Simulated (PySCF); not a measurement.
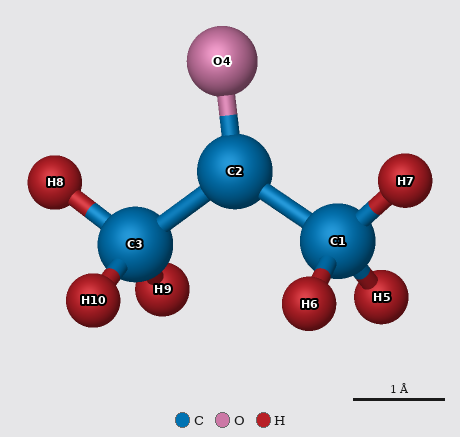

This is the input geometry for a relaxation of C$_{3}$H$_{6}$O. The picture is a ball-and-stick view, seen at a tilt.

The start comes from MMFF94s. Its atoms were then displaced at random by about 0.03 Å.

All numbers below come from PySCF 2.14.0, density-fitted response routines, PBE0-D3(BJ)/def2-SVP geometry optimisation, gas phase.

```xyz
10

C    -1.2016   -0.1869   -0.2377
C    -0.0573   -0.0129    0.6134
C     1.2240    0.1029   -0.1112
O    -0.0202    0.0089    1.8368
H    -1.2000   -1.0279   -0.9010
H    -1.3568    0.7925   -0.8885
H    -2.1274   -0.1888    0.3770
H     2.1358    0.2004    0.6362
H     1.4421   -0.7636   -0.6403
H     1.2860    0.9988   -0.6803
```

Where does the relaxation end?

Answer. The atom that moves furthest after the best rigid fit is H9 (0.15 Å). By element the largest moves are H 0.15 Å, O 0.08 Å, C 0.08 Å. Near-neighbour distances that change, for instance: C3–H8 1.183 → 1.097 Å, C1–H6 1.186 → 1.101 Å, C1–C2 1.437 → 1.511 Å, C3–H9 1.038 → 1.102 Å. Bond angles that change, for instance: H6–C1–H7 101.3° → 110.0°, H9–C3–H10 114.7° → 106.8°, C2–C1–H5 117.4° → 109.9°. Over 6 geometry steps the energy falls by 0.626 eV.

History of the run:

```
step  E − E(0), eV
   0        0.0000
   1       -0.5476
   2       -0.6206
   3       -0.6250
   4       -0.6256
   5       -0.6264
   6       -0.6264
```

The structure at the end:

```xyz
10

C    -1.2533   -0.1350   -0.2296
C    -0.0251   -0.0114    0.6412
C     1.2962    0.1248   -0.0780
O    -0.0953   -0.0244    1.8460
H    -1.2066   -1.0693   -0.8125
H    -1.3056    0.6913   -0.9557
H    -2.1531   -0.1415    0.3979
H     2.1145    0.1488    0.6521
H     1.4446   -0.7104   -0.7807
H     1.3082    1.0503   -0.6761
```

The end point in the same view:

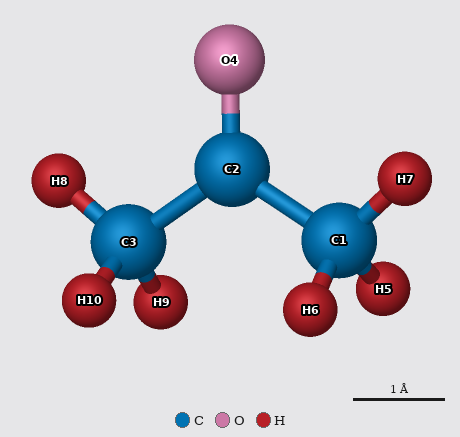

Time and hardware: the PBE0-D3(BJ)/def2-SVP geometry optimisation behind this (10 atoms in its input) needed 13 s (wall time) on one thread of Intel Xeon Platinum 8375C, with a peak memory of 0.35 GiB. The host was shared with other jobs.
